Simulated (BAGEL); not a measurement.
**B3LYP/6-31G(d) (density fitting with qzvpp-jkfit, spherical functions) run of SiH2O (oxosilane)**

What is the energy change on altering one bond length of SiH2O (oxosilane) at B3LYP/6-31G* (density fitting with qzvpp-jkfit, spherical functions)? 

The results are computed with BAGEL 1.2.2.

1 further run of the same task is left out (set aside as unsound or not needed). Runs told in other sessions of the task aren't counted.

### Step 1. The structure to begin with

SiH2O has 4 atoms, charge 0, and is taken as a singlet. As SMILES, `O=[SiH2]`. Geometry: relaxed at PBE0-D4/def2-TZVP.

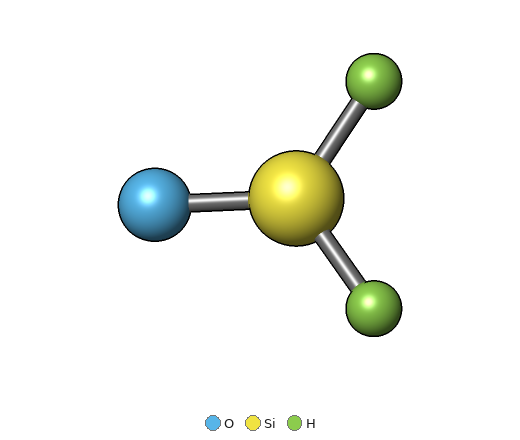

The structure, seen from a chosen angle (oxygen blue, silicon yellow, hydrogen green).

### Step 2. The energy at B3LYP/6-31G(d) (density fitting with qzvpp-jkfit, spherical functions)

input.json

```json
{ "bagel": [

{
  "title": "molecule",
  "basis": "6-31gs.json",
  "df_basis": "qzvpp-jkfit",
  "angstrom": true,
  "geometry": [
    { "atom": "O", "xyz": [   -0.283200,    0.413500,    1.469500 ] },
    { "atom": "Si", "xyz": [   -0.006700,    0.009800,    0.034900 ] },
    { "atom": "H", "xyz": [    0.439900,   -1.346000,   -0.376200 ] },
    { "atom": "H", "xyz": [   -0.150000,    0.922700,   -1.128300 ] }
  ]
},
{ "title": "ks", "xc_func": "b3lyp" },
{ "title": "print", "file": "orbitals.molden", "orbitals": true }

]}
```

The basis set 6-31G* is read from a file made from the Basis Set Exchange's data (not shown).

Command:

```sh
$ BAGEL_NUM_THREADS=1 BAGEL input.json > input.out
```

Log:

```text
* using 1 threads per process

  ===============================================================
  ===============================================================

  *** Geometry ***

  { "atom" : "O", "xyz" : [     -0.535170,      0.781402,      2.776953 ] },
  { "atom" : "Si", "xyz" : [     -0.012661,      0.018519,      0.065951 ] },
  { "atom" : "H", "xyz" : [      0.831291,     -2.543571,     -0.710915 ] },
  { "atom" : "H", "xyz" : [     -0.283459,      1.743650,     -2.132178 ] },

  Number of auxiliary basis functions:      241

  Since a DF basis is specified, we compute 2- and 3-index integrals:
    o Being stored without compression. Storage requirement is 0.002 GB

  Number of basis functions:       36
  Number of electrons      :       24

    * METHOD: MOLECULE                             0.05

  *** Kohn-Sham DFT ***

    * Removing 5034 points whose weight is below 1.00e-10
    * Grid points: 54590

  === Nuclear Repulsion ===
    52.4847899944

       - DIIS with orbital gradients will be used.

  === KS iteration (b3lyp / 6-31gs.json) ===
      0       -353.06087250          0.18116853           0.08
      1       -345.92118562          0.13033604           0.06
      2       -350.88310914          0.18631485           0.05
      3       -359.24516766          0.17960464           0.05
      4       -360.46361835          0.17230574           0.05
      5       -360.74931846          0.17567497           0.05
      6       -360.38968213          0.17783807           0.06
      7       -351.29335243          0.26868502           0.06
      8       -359.70119069          0.16852327           0.05
      9       -365.15180467          0.07721975           0.06
     10       -365.83836306          0.02012077           0.05
     11       -365.79458619          0.03113098           0.05
     12       -365.87143474          0.01513603           0.05
     13       -365.89380647          0.00086609           0.05
     14       -365.89390259          0.00019595           0.05
     15       -365.89390673          0.00000569           0.05
     16       -365.89390674          0.00000327           0.06
     17       -365.89390674          0.00000015           0.06
     18       -365.89390674          0.00000007           0.05
     19       -365.89390674          0.00000001           0.06
    * SCF iteration converged.

    * Permanent dipole moment:
           (   -0.243478,     0.355494,     1.263068) a.u.

    * METHOD: KS                                   1.27

    * METHOD: PRINT                                0.00

  ===============================================================
```

It took 1.5 s on 1 thread of Arm Neoverse V1, shared host.

### Step 3. The distorted shape, same level

calc.json

```json
{ "bagel" : [

{
  "title" : "molecule",
  "basis" : "6-31gs.json",
  "df_basis" : "qzvpp-jkfit",
  "angstrom" : true,
  "geometry" : [
    { "atom" : "O", "xyz" : [   -0.168565,   -0.316790,    2.400022 ] },
    { "atom" : "Si", "xyz" : [    0.107935,   -0.720490,    0.965422 ] },
    { "atom" : "H", "xyz" : [    0.554535,   -2.076290,    0.554322 ] },
    { "atom" : "H", "xyz" : [   -0.150000,    0.922700,   -1.128300 ] }
  ]
},
{
  "title" : "ks",
  "xc_func" : "b3lyp"
},
{
  "title" : "print",
  "file" : "orbitals.molden",
  "orbitals" : true
}

]}
```

The basis set 6-31G* is read from a file made from the Basis Set Exchange's data (not shown).

Command:

```sh
$ BAGEL_NUM_THREADS=1 BAGEL calc.json > calc.out
```

Log:

```text
* using 1 threads per process

  ===============================================================
  ===============================================================

  *** Geometry ***

  { "atom" : "O", "xyz" : [     -0.318542,     -0.598646,      4.535384 ] },
  { "atom" : "Si", "xyz" : [      0.203968,     -1.361529,      1.824383 ] },
  { "atom" : "H", "xyz" : [      1.047919,     -3.923619,      1.047517 ] },
  { "atom" : "H", "xyz" : [     -0.283459,      1.743650,     -2.132178 ] },

  Number of auxiliary basis functions:      241

  Since a DF basis is specified, we compute 2- and 3-index integrals:
    o Being stored without compression. Storage requirement is 0.002 GB

  Number of basis functions:       36
  Number of electrons      :       24

    * METHOD: MOLECULE                             0.05

  *** Kohn-Sham DFT ***

    * Removing 4337 points whose weight is below 1.00e-10
    * Grid points: 55287

  === Nuclear Repulsion ===
    49.7390741175

       - DIIS with orbital gradients will be used.

  === KS iteration (b3lyp / 6-31gs.json) ===
      0       -353.19808819          0.17881652           0.08
      1       -347.63517107          0.12788922           0.06
      2       -350.83870450          0.23033004           0.05
      3       -357.28441410          0.16856786           0.05
      4       -360.94026193          0.15770562           0.05
      5       -360.60512808          0.16210192           0.05
      6       -363.58745963          0.11491147           0.05
      7       -353.83927106          0.23859969           0.05
      8       -363.42807051          0.13779908           0.06
      9       -365.69304449          0.02581949           0.05
     10       -365.66665933          0.01963146           0.05
     11       -365.77319082          0.00682337           0.06
     12       -365.77686003          0.00314809           0.06
     13       -365.77846016          0.00112229           0.06
     14       -365.77863960          0.00022322           0.05
     15       -365.77864908          0.00006521           0.05
     16       -365.77865005          0.00000534           0.06
     17       -365.77865006          0.00000117           0.05
     18       -365.77865006          0.00000028           0.06
     19       -365.77865006          0.00000029           0.06
     20       -365.77865006          0.00000002           0.06
     21       -365.77865006          0.00000001           0.06
     22       -365.77865006          0.00000000           0.05
    * SCF iteration converged.

    * Permanent dipole moment:
           (   -0.314981,     0.803834,     0.702283) a.u.

    * METHOD: KS                                   1.42

    * METHOD: PRINT                                0.00

  ===============================================================
```

Run time: 1.6 s. Hardware: 1 thread of Arm Neoverse V1, shared host.

### Step 4. Summary of results

Level: B3LYP/6-31G* (density fitting with qzvpp-jkfit, spherical functions).

| quantity | value |
| --- | --- |
| first shape: total energy | -365.89391 Eh |
| first shape: dipole moment | 3.39 D |
| first shape: HOMO energy | -7.79 eV |
| first shape: LUMO energy | -2.04 eV |
| first shape: HOMO–LUMO gap | 5.75 eV |
| distorted shape: total energy | -365.77865 Eh |
| distorted shape: dipole moment | 2.83 D |
| distorted shape: HOMO energy | -7.31 eV |
| distorted shape: LUMO energy | -3.67 eV |
| distorted shape: HOMO–LUMO gap | 3.63 eV |
| energy change with the Si2–H4 bond stretched from 1.486 to 2.674 Å | 3.136 eV |

One bond (distorted shape) is far stretched, which a spin-restricted single reference describes badly; a broken-symmetry solution may lie lower. With the Si2–H4 bond stretched from 1.486 to 2.674 Å the energy rises by 3.14 eV (72 kcal/mol). The first shape isn't relaxed at this level, so the change isn't measured from a minimum. A restricted reference can't describe the breaking bond well at this length.
